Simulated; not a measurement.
## The Ti2CO2 MXene monolayer under a gate

Wanted: Fermi level and gate voltage of the Ti2CO2 MXene monolayer as it is charged.

Calculated with an electronic-structure code; plane-wave DFT, PBE-D3(BJ), built-in PAW.

### 1. The starting structure

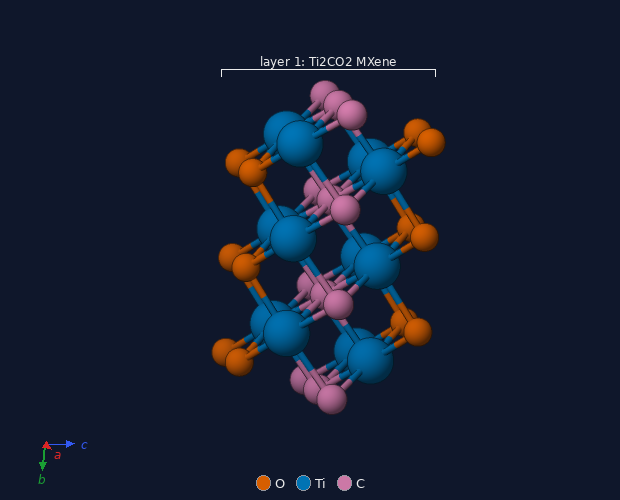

The starting structure, seen from the side, with the c axis across the page (oxygen orange, titanium blue, carbon pink). 2×3×1 cells are drawn. Some periodic images of atoms are drawn too.

The cell holds 5 atoms: 2 O, 2 Ti and 1 C. Cell: a = 3.100 Å, b = 3.100 Å, c = 40.243 Å, α = 90.0°, β = 90.0°, γ = 120.0°. Vacuum lies along c.

### 2. Relaxation

The starting cell is a guess, so the in-plane lattice and the atoms are relaxed first, with the slab cut off from its images along the normal.

File input.yaml:

```yaml
crystal:
  lattice:
    - [3.10024, 0.0, 0.0]
    - [-1.55012, 2.6848865978, 0.0]
    - [0.0, 0.0, 40.2430602246]
  atoms:
    - { symbol: O, position: [0.3333333333, 0.6666666667, 0.4423122869] }
    - { symbol: Ti, position: [0.6666666667, 0.3333333333, 0.4696029054], spin: 1.0 }
    - { symbol: C, position: [0.0, 0.0, 0.5] }
    - { symbol: Ti, position: [0.3333333333, 0.6666666667, 0.5303970946], spin: 1.0 }
    - { symbol: O, position: [0.6666666667, 0.3333333333, 0.5576877131] }
  periodic: [true, true, false]
magnetization:
  spin_polarized: true
kpoints:
  mp_grid: { grid: [12, 12, 1] }
hamiltonian:
  xc: pbe
  dispersion: d3bj
scf:
  occupations: { method: fermi_dirac, width: 0.05 }
  convergence: { dr2_threshold: 1.0e-09 }
relax:
  f_tol: 0.004
  max_steps: 90
  cell: {}
output:
  write_potential: true
  write_density: true
  volumetric_format: npy
```

Command:

```console
$ dft run input.yaml --threads 8 --pin off --max-ram 12288MiB --backend cpu --events-out ev --progress --plain --runs-dir out
```

Numbers of over 12 decimals in the logs are rounded to 6 here.

What it wrote:

```text
Warning: relax.cell: scf.convergence.dr2_threshold = 1e-9 eV is looser than the 2.3318805884e-10 eV advised for a relaxation that steers and ends on the stress (1e-10 eV for each atom of the cell: 5, times the square of relax.cell.stress_2d_tol = 0.05 N/m over 14.6 Å (the atoms' height at the walk's start and 5 Å past either face), 3.415e-2 GPa, over a crystal's default 0.05). What an SCF threshold leaves in a stress goes as its square root, and in the free energy as the threshold itself, and one threshold admits the most on a small cell: [figures from the program's tests cut] Set scf.convergence.dr2_threshold to 2.3318805884e-10 eV or tighter. [rest of the remark cut]
Engine: dft, aarch64-unknown-linux-gnu
Pseudopotentials: kind: paw
Pseudopotential: O, paw, valence charge 6, recommended cutoff 420 eV (normal), O.paw
Pseudopotential: Ti, paw, valence charge 12, recommended cutoff 420 eV (normal), Ti.paw
Pseudopotential: C, paw, valence charge 4, recommended cutoff 420 eV (normal), C.paw
Functional definition: PBE
  parameter kappa = 0.804
  parameter beta = 0.066725
  exchange = pbe_x(kappa = kappa, mu = beta*pi^2/3)
  correlation = pbe_c(beta = beta)
Crystal: 5 atoms, lattice volume = 334.975 Å³
Basis set: ecut = 420 eV, 6531 PW (Γ), exchange–correlation on 48×48×540 points (8 copies of the dense FFT grid, shifted against one another)
Bands: 26, of which v1, the nominal top of the filled ones, is band 20 counted from 1 (19 counted from 0)
Symmetry: 12 space group operations
Space group: P-3m1 (ITA 164), of the structure as read, at distance tolerance 6.9e-5 Å
Magnetic group: BNS 164.85 (UNI 1315), of the structure as read, at distance tolerance 6.9e-5 Å
k-points: 19 of 144
Non-local potential: O, projectors of the file, l = 0: 2, l = 1: 2, l = 2: 1
Non-local potential: Ti, projectors of the file, l = 0: 3, l = 1: 2, l = 2: 3, l = 3: 1
Non-local potential: C, projectors of the file, l = 0: 2, l = 1: 2, l = 2: 1
PAW form: soft (Blöchl's): semilocal exchange-correlation on the pseudo side does not see the compensation charge
PAW one-centre angular grid: O, 110 points (default); XC on 64 Gauss nodes
PAW one-centre angular grid: Ti, 590 points (default); XC on 64 Gauss nodes
PAW one-centre angular grid: C, 110 points (default); XC on 64 Gauss nodes
Initial density: superposition of atomic densities (neutral atoms: chi_scale 0, normalization atom)
Starting moments: Σ|m| = 2 μB on 2 of 5 sites
Initial wavefunctions: pseudopotential atomic-orbital guess
Functional: x = pbe(κ = 0.804, μ = 0.219515), c = pbe(β = 0.066725)
SCF iter   1: F=—  HF=-6396.064305 eV  |F-HF|=—  |Δ(HF+E_count)|=         —  Δρ=4.97e-2 (↑4.97e-2 ↓3.66e-2)  dr2=2.76e1  dr2_m=8.15e-1  M=0.000 μB ∫|m|=0.486 μB  β_m=0.30  ethr=3.10e-3  ⟨swp⟩=11.4  Hψ=6618  notcnv=0
Mixer restart at iter 1: flushing history
preconditioner: auto → Resta (q_TF=auto, 1.915 Å⁻¹)  ε∞=2.0  [insulator: Δε(μ)=1.412 eV  Ē_g=9.827 eV  σ=0.050 eV  W_gap=1.00  n_scr=24 (ndim 8)  ℏωp=9.9 eV  f_vac=0.799  D(μ)=0.00/eV (n_scr^D=0)  ε∞_Penn≈2.0  vacuum switching on, ρ_ref=7.0e-3 e/Å³]
spin=Collinear: Resta preconditioning applied to the charge; magnetization (m = ρ↑ − ρ↓) channel mixes plain (no charge-response kernel on spin).
SCF iter   2: F=—  HF=-6390.075778 eV  |F-HF|=—  |Δ(HF+E_count)|=    5.99e0  Δρ=1.52e-2 (↑1.52e-2 ↓1.39e-2)  dr2=1.37e0  dr2_m=3.42e-1  M=0.000 μB ∫|m|=0.627 μB  β_m=0.31  ethr=3.10e-3  ⟨swp⟩=5.4  Hψ=3417  notcnv=0  defer=43
SCF iter   3: F=—  HF=-6390.275685 eV  |F-HF|=—  |Δ(HF+E_count)|=   2.00e-1  Δρ=9.94e-3 (↑9.94e-3 ↓9.84e-3)  dr2=3.67e-1  dr2_m=1.76e-1  M=0.002 μB ∫|m|=0.506 μB  β_m=0.41  ethr=3.10e-3  ⟨swp⟩=2.7  Hψ=1704  notcnv=0  defer=40
SCF iter   4: F=—  HF=-6390.508852 eV  |F-HF|=—  |Δ(HF+E_count)|=   2.33e-1  Δρ=6.88e-3 (↑5.70e-3 ↓6.88e-3)  dr2=2.30e-1  dr2_m=6.30e-2  M=0.001 μB ∫|m|=0.413 μB  β_m=0.54  ethr=9.18e-4  ⟨swp⟩=3.2  Hψ=1922  notcnv=0  defer=38
SCF iter   5: F=—  HF=-6390.731454 eV  |F-HF|=—  |Δ(HF+E_count)|=         —  Δρ=1.94e-3 (↑1.94e-3 ↓1.51e-3)  dr2=2.89e-3  dr2_m=8.13e-3  M=-0.001 μB ∫|m|=0.153 μB  β_m=0.54  ethr=5.74e-4  ⟨swp⟩=3.6  Hψ=2119  notcnv=0  defer=39
SCF iter   6: F=—  HF=-6390.734314 eV  |F-HF|=—  |Δ(HF+E_count)|=   2.86e-3  Δρ=1.20e-3 (↑1.20e-3 ↓1.04e-3)  dr2=7.10e-4  dr2_m=3.50e-3  M=-0.001 μB ∫|m|=0.103 μB  β_m=0.77  ethr=7.22e-6  ⟨swp⟩=4.1  Hψ=2797  notcnv=0  defer=34
SCF iter   7: F=—  HF=-6390.736153 eV  |F-HF|=—  |Δ(HF+E_count)|=   1.84e-3  Δρ=2.27e-4 (↑1.72e-4 ↓2.27e-4)  dr2=1.41e-4  dr2_m=6.01e-5  M=-0.000 μB ∫|m|=0.014 μB  β_m=0.77  ethr=1.78e-6  ⟨swp⟩=3.6  Hψ=2458  notcnv=0  defer=34
SCF iter   8: F=—  HF=-6390.736175 eV  |F-HF|=—  |Δ(HF+E_count)|=   2.17e-5  Δρ=8.74e-5 (↑8.74e-5 ↓5.52e-5)  dr2=3.94e-5  dr2_m=8.67e-6  M=-0.000 μB ∫|m|=0.005 μB  β_m=0.88  ethr=3.53e-7  ⟨swp⟩=4.0  Hψ=2397  notcnv=0  defer=33
SCF iter   9: F=—  HF=-6390.736197 eV  |F-HF|=—  |Δ(HF+E_count)|=   2.20e-5  Δρ=2.27e-5 (↑1.52e-5 ↓2.27e-5)  dr2=3.81e-6  dr2_m=2.81e-7  M=-0.000 μB ∫|m|=0.001 μB  β_m=0.80  ethr=9.86e-8  ⟨swp⟩=2.8  Hψ=1621  notcnv=0  defer=33
SCF iter  10: F=—  HF=-6390.736197 eV  |F-HF|=—  |Δ(HF+E_count)|=   6.39e-8  Δρ=4.58e-6 (↑4.09e-6 ↓4.58e-6)  dr2=2.44e-7  dr2_m=2.46e-9  M=-0.000 μB ∫|m|=0.000 μB  β_m=0.90  ethr=9.52e-9  ⟨swp⟩=3.8  Hψ=2325  notcnv=0  defer=33
SCF iter  11: F=—  HF=-6390.736197 eV  |F-HF|=—  |Δ(HF+E_count)|=   1.56e-7  Δρ=1.34e-6 (↑1.21e-6 ↓1.34e-6)  dr2=1.07e-8  dr2_m=7.19e-11  M=0.000 μB ∫|m|=0.000 μB  β_m=0.87  ethr=6.09e-10  ⟨swp⟩=3.2  Hψ=1894  notcnv=0  defer=33
SCF iter  12: F=—  HF=-6390.736197 eV  |F-HF|=—  |Δ(HF+E_count)|=   1.01e-9  Δρ=3.14e-7 (↑3.14e-7 ↓3.13e-7)  dr2=1.55e-9  dr2_m=2.92e-11  M=-0.000 μB ∫|m|=0.000 μB  β_m=0.83  ethr=2.69e-11  ⟨swp⟩=3.2  Hψ=2157  notcnv=0  defer=33
SCF iter  13: F=-6390.736197 eV  HF=-6390.736197 eV  |F-HF|=1.46e-11  |Δ(HF+E_count)|=  3.40e-10  Δρ=4.65e-8 (↑4.65e-8 ↓4.45e-8)  dr2=4.19e-11  dr2_m=9.07e-13  M=0.000 μB ∫|m|=0.000 μB  ethr=2.50e-12  ⟨swp⟩=8.3  Hψ=7366  notcnv=0
WARN: the starting moments were not kept: the SCF closed with an absolute magnetisation of 9.5e-7 μB, where they sum to 2 μB in size (2 sites). That is at most 0.1 of that sum. Measured as dr2_m measures the in/out step, that magnetisation stands 2.2e-13 eV from none, at or under the dr2_threshold of 1.0e-9 eV: it is no larger than a step whose dr2_m would equal this threshold. The system may hold no moment; this SCF [...]
SCF 1 converged in 13 iterations: F = -6390.736197 eV  dr2 = 4.19e-11
[...]
relax step   6: F+E_penalty+E_count = -6391.59172986 eV  Δ(F+E_penalty+E_count) = -8.520e-5 eV  max|allowed force component| = 3.218e-4 eV/Å  Δτ_max = 0.0011 Å  P = -0.007 N/m  Ω = 316.165 Å³  energy of the carried Pulay correction = +1.088e-2 eV  fix = [c, alpha, beta]  reactions: c -0.000 N/m  (7 SCF iters, accepted)
[...]
relax step   7: F+E_penalty+E_count = -6391.58437450 eV  Δ(F+E_penalty+E_count) = +7.355e-3 eV  max|allowed force component| = 1.177e-3 eV/Å  Δτ_max = 0.0000 Å  P = -0.219 N/m  Ω = 316.165 Å³  fix = [c, alpha, beta]  reactions: c -0.000 N/m  stress off target by 2.19e-1 N/m on what of the cell is left free  SCF on the basis re-selected at this cell (its energy is not comparable with the rows above)  (8 SCF iters)
[...]
relax step   8: F+E_penalty+E_count = -6391.58467317 eV  Δ(F+E_penalty+E_count) = -2.987e-4 eV  max|allowed force component| = 1.002e-3 eV/Å  Δτ_max = 0.0012 Å  P = +0.022 N/m  Ω = 315.747 Å³  energy of the carried Pulay correction = +2.364e-4 eV  fix = [c, alpha, beta]  reactions: c +0.000 N/m  (10 SCF iters, accepted)
iter 1 solved again at ethr=9.52e-8 eV; its pass at ethr=3.10e-3 eV (dr2=3.81e-5 eV) is discarded
SCF iter   1: F=—  HF=-6391.584480 eV  |F-HF|=—  |Δ(HF+E_count)|=         —  Δρ=1.52e-6 (↑1.52e-6 ↓1.52e-6)  dr2=5.79e-9  dr2_m=3.51e-13  M=-0.000 μB ∫|m|=0.000 μB  β_m=0.65  ethr=9.52e-8  ⟨swp⟩=6.7  Hψ=11324  notcnv=0
eigensolver tolerance schedule: the retry pair's looser diagonalisation over-reported the residual by 6580.17 of it (diagonalisation noise at 0.25 of the residual, at the tolerance the schedule requests for it); recorded, not acted on — ethr = c·dr2/N_el stays at c = 1.0e-1
preconditioner: auto → Resta (q_TF=auto, 1.934 Å⁻¹)  ε∞=2.3  [insulator: Δε(μ)=0.308 eV  Ē_g=8.869 eV  σ=0.050 eV  W_gap=0.90  n_scr=24 (ndim 8)  ℏωp=10.2 eV  f_vac=0.815  D(μ)=0.08/eV (n_scr^D=2)  ε∞_Penn≈2.3  vacuum switching on, ρ_ref=5.7e-3 e/Å³]
spin=Collinear: Resta preconditioning applied to the charge; magnetization (m = ρ↑ − ρ↓) channel mixes plain (no charge-response kernel on spin).
SCF iter   2: F=—  HF=-6391.584510 eV  |F-HF|=—  |Δ(HF+E_count)|=   3.05e-5  Δρ=8.34e-7 (↑8.34e-7 ↓8.34e-7)  dr2=7.37e-9  dr2_m=1.46e-13  M=-0.000 μB ∫|m|=0.000 μB  β_m=0.41  ethr=1.45e-11  ⟨swp⟩=5.9  Hψ=3770  notcnv=0
SCF iter   3: F=—  HF=-6391.584510 eV  |F-HF|=—  |Δ(HF+E_count)|=   1.17e-9  Δρ=4.88e-7 (↑4.87e-7 ↓4.88e-7)  dr2=9.73e-10  dr2_m=1.18e-13  M=-0.000 μB ∫|m|=0.000 μB  β_m=0.46  ethr=1.45e-11  ⟨swp⟩=2.5  Hψ=1517  notcnv=0
SCF iter   4: F=-6391.584510 eV  HF=-6391.584510 eV  |F-HF|=1.60e-10  |Δ(HF+E_count)|=  5.99e-10  Δρ=2.52e-7 (↑2.52e-7 ↓2.49e-7)  dr2=2.68e-10  dr2_m=5.21e-14  M=-0.000 μB ∫|m|=0.000 μB  ethr=2.43e-12  ⟨swp⟩=12.4  Hψ=8058  notcnv=0
the starting moments were not kept: the SCF closed with an absolute magnetisation of 4.2e-7 μB, where they sum to 2 μB in size (2 sites). That is at most 0.1 of that sum. Measured as dr2_m measures the in/out step, that magnetisation stands 2.9e-14 eV from none, at or under the dr2_threshold of 1.0e-9 eV: it is no larger than a step whose dr2_m would equal this threshold.
SCF 9 converged in 4 iterations: F = -6391.584510 eV  dr2 = 2.68e-10
relax step   9: F+E_penalty+E_count = -6391.58451015 eV  Δ(F+E_penalty+E_count) = +1.630e-4 eV  max|allowed force component| = 9.784e-4 eV/Å  Δτ_max = 0.0000 Å  P = +0.018 N/m  Ω = 315.747 Å³  fix = [c, alpha, beta]  reactions: c +0.000 N/m  stress off target by 1.81e-2 N/m on what of the cell is left free  SCF on the basis re-selected at this cell (its energy is not comparable with the rows above)  (4 SCF iters)
basis re-selected at this cell: Δ(F+E_penalty+E_count) = +1.630e-4 eV, ΔP = -0.004 N/m vs the last step (what re-selecting the basis moved, of the pressure what is left beyond the Pulay correction that the steps carried, after the strain that the cell walked since its last selection, with what the two solves' SCF thresholds leave and, on support functions, any second-order correction that the steps lacked; it is no m [...]
WARN: The output density's exchange-correlation potential varies sharply where the density is thin. Do not read a vacuum level from v_tot or v_xc, or from such a field of the output density. On a cell that repeats whose density bears no net charge and no dipole along the vacuum's axis use v_es (v_loc + v_h of the components); under efield.dipole_correction with no amplitude use v_es + v_field, which holds any externa [...]
SCF converged after 4 iterations
Magnetization: -0.0000 μB (20.0000 up, 20.0000 down)
Absolute magnetization: 0.0000 μB (∫|ρ↑−ρ↓|, with the PAW one-centre terms)
Spin contamination: 0.0000 ħ² per cell (⟨S²⟩ above its minimum at these occupations)
Per-site moments (μB) at R_I (Å): [(-4.195115409570763e-8, 0.809928), (5.8206215466860835e-8, 0.809928), (-1.2063779522655322e-7, 0.895719), (5.820621541258519e-8, 0.809928), (-4.1951154098991184e-8, 0.809928)]
Free energy (F): -6391.584510 eV
Harris-Foulkes:  -6391.584510 eV  (|F-HF|=1.60e-10)
Internal energy: -6391.583552 eV  (E = F + TS)
E sigma→0 (E₀):  -6391.584031 eV
Entropy (-TS):   -0.000958 eV (-0.192 meV/atom)
Fermi energy:    -5.715646 eV
--- Per-component energies (eV) ---
  E_band       = -1036.459923
  E_kinetic    = 986.076487
  E_local      = -153130.362702  (includes V_loc(G=0)·N_el)
  E_nonlocal   = 130.593948
  E_hartree    = 75943.218552
  E_xc         = -393.797275
  E_vxc        = -496.083238  (∫ρ·V_xc dr)
  E_paw        = -2506.185265  (= ΣΔE_a)
  E_vpaw       = -413.126346  (= ΣTr[D̂ρ^β])
  E_aug_tail   = 0.005253  (compensation charges beyond the density's cutoff)
  E_ewald      = 72580.039620
  E_disp       = -1.172170  (pairwise vdW)
  E_smearing   = -0.000958  (= −TS)
  E_closure    = -0.000000  (closes the sum)
  Σ components = -6391.584510   (vs F -6391.584510, Δ=0.00e0)
--- Forces (eV/Å), atoms counted from 1 ---
  atom   1  O      0.00000000    -0.00000000     0.00033892
  atom   2  Ti    -0.00000000    -0.00000000     0.00097841
  atom   3  C      0.00000000     0.00000000     0.00000000
  atom   4  Ti    -0.00000000     0.00000000    -0.00097841
  atom   5  O      0.00000000     0.00000000    -0.00033892
  max |Σ_I F_I| component: 3.70e-17 eV/Å
--- 2D stress c σ (N/m, compression-positive) ---
        0.018060      -0.000000       0.000000
       -0.000000       0.018060      -0.000000
        0.000000      -0.000000       0.000000
  P = ½ c Tr σ = 0.0181 N/m
--- Band table (eV; the first three rows and the last of 38) ---
  k-point 0 ↑: bands = [... 16 lower, -10.3516, -6.9821, -5.8391, -5.8391, -5.1723, -5.1723, -4.3452, -4.3452, ... 2 higher]
  k-point 1 ↑: bands = [... 16 lower, -10.1665, -6.8649, -6.5910, -6.3087, -4.9844, -4.7182, -4.4329, -4.3028, ... 2 higher]
  k-point 2 ↑: bands = [... 16 lower, -9.8534, -7.7636, -6.8781, -6.8461, -5.1381, -4.4734, -4.1679, -3.8722, ... 2 higher]
  k-point 18 ↓: bands = [... 16 lower, -9.9229, -9.0086, -8.7040, -8.7040, -4.6455, -4.2152, -4.2152, -3.3949, ... 2 higher]
  the weakly bound empty levels are not read free of the cell's end (no_gap_told)
--- Relaxed structure (7 steps of the walk, 7 accepted, 2 SCFs on fresh bases) ---
  F+E_penalty+E_count = -6391.58451015 eV   max|allowed force component| = 9.784e-4 eV/Å   (the final SCF, on the basis selected at the relaxed cell)
  cell:  # Å, volume = 315.7472 Å³
    - [3.009947, 0.0, 0]
    - [-1.504974, 2.606691, 0]
    - [0, 0, 40.2430602246]
  atoms:
    - { symbol: O, position: [0.333333, 0.666667, 0.444936] }
    - { symbol: Ti, position: [0.666667, 0.333333, 0.467646] }
    - { symbol: C, position: [0, 0, 0.500000] }
    - { symbol: Ti, position: [0.333333, 0.666667, 0.532354] }
    - { symbol: O, position: [0.666667, 0.333333, 0.555064] }
```

Run time: 33 s. Hardware: 8 threads of Arm Neoverse V2, shared host; peak memory 1.1 GiB; 4 min of CPU time.

The steps of the relaxation:

| step | energy less that of the first step (eV) | largest force component (eV/Å) | volume (Å³) |
| --- | --- | --- | --- |
| 1 | 0.0000 | 3.5648 | 334.97 |
| 2 | -0.7923 | 0.8177 | 318.01 |
| 3 | -0.8266 | 0.5499 | 319.68 |
| 4 | -0.8553 | 0.0640 | 316.20 |
| 5 | -0.8554 | 0.0360 | 316.23 |
| 6 | -0.8555 | 0.0003 | 316.16 |
| 7* | -0.8482 | 0.0012 | 316.16 |
| 8 | -0.8485 | 0.0010 | 315.75 |
| 9* | -0.8483 | 0.0010 | 315.75 |

Relaxation steps marked * repeat the geometry before them on a plane-wave basis chosen anew for their cell, so energy and pressure can jump there.

Forces are held to the 12 operations that the run works with; a distortion that breaks them can't arise in this run.

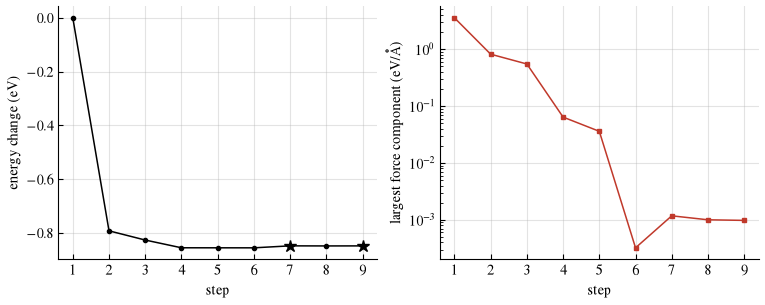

Energy and largest force along the relaxation. Stars mark steps on a basis chosen anew.

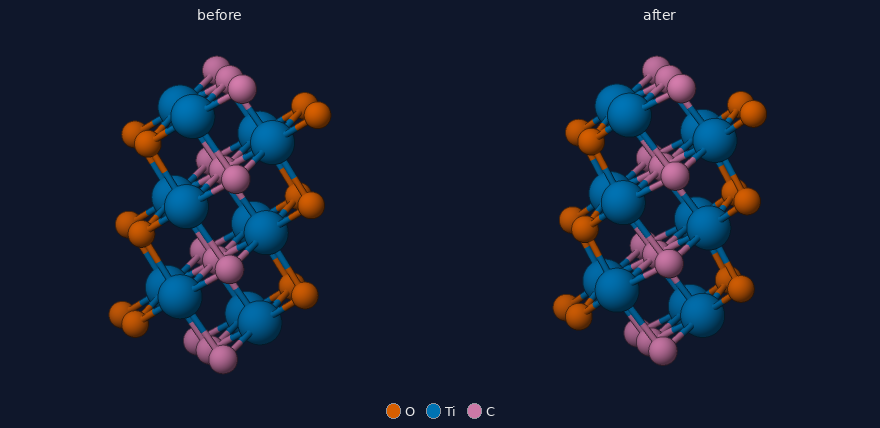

Before and after, at one scale.

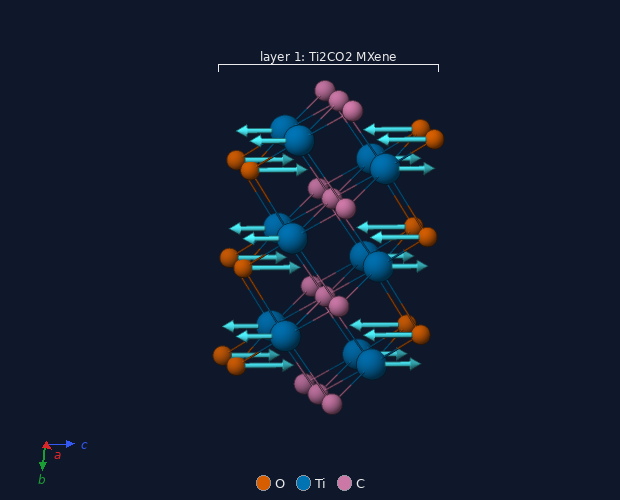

Displacements in the relaxation, exaggerated, measured against the changing cell; the longest in the cell stands for 0.11 Å. 2×3×1 cells are drawn. Some periodic images of atoms are drawn too.

| cell as run | before | after | change |
| --- | --- | --- | --- |
| a (Å) | 3.100 | 3.010 | -2.9 % |
| b (Å) | 3.100 | 3.010 | -2.9 % |

The atoms that moved most (Å, along periodic axes as changes of fractional coordinates times the final cell, across vacuum about the mean position):

| atom | dx | dy | dz | length |
| --- | --- | --- | --- | --- |
| O1 | 0.000 | 0.000 | 0.106 | 0.106 |
| O5 | 0.000 | 0.000 | -0.106 | 0.106 |
| Ti4 | 0.000 | 0.000 | 0.079 | 0.079 |
| Ti2 | 0.000 | 0.000 | -0.079 | 0.079 |

The relaxed structure:

```xyz
5
Lattice="3.0099 0.0000 0.0000 -1.5050 2.6067 0.0000 0.0000 0.0000 40.2431" Properties=species:S:1:pos:R:3
O     0.0000    1.7378   17.9056
Ti    1.5050    0.8689   18.8195
C     0.0000    0.0000   20.1215
Ti    0.0000    1.7378   21.4235
O     1.5050    0.8689   22.3375
```

This step gave:

```
energy at zero smearing : -6391.5840 eV
```

The lattice constant a goes from 3.100 to 3.010 Å.

(Part 1 of 3 ends here.)

[Logs are printed without paths, hosts, clocks, repeated set-up lines and the standing remarks that a program may print on its own settings, such as how far it seeks lower states.]

[Hosts, paths, dates, database ids (printed as entryN), source tags and the programs' standing remarks are cut or masked in the printed files.]

[Maps of the electrostatic potential energy from the program leave out the sawtooth potential of an applied field or a dipole correction, so their vacuum need not be flat; planar profiles and work functions include it.]
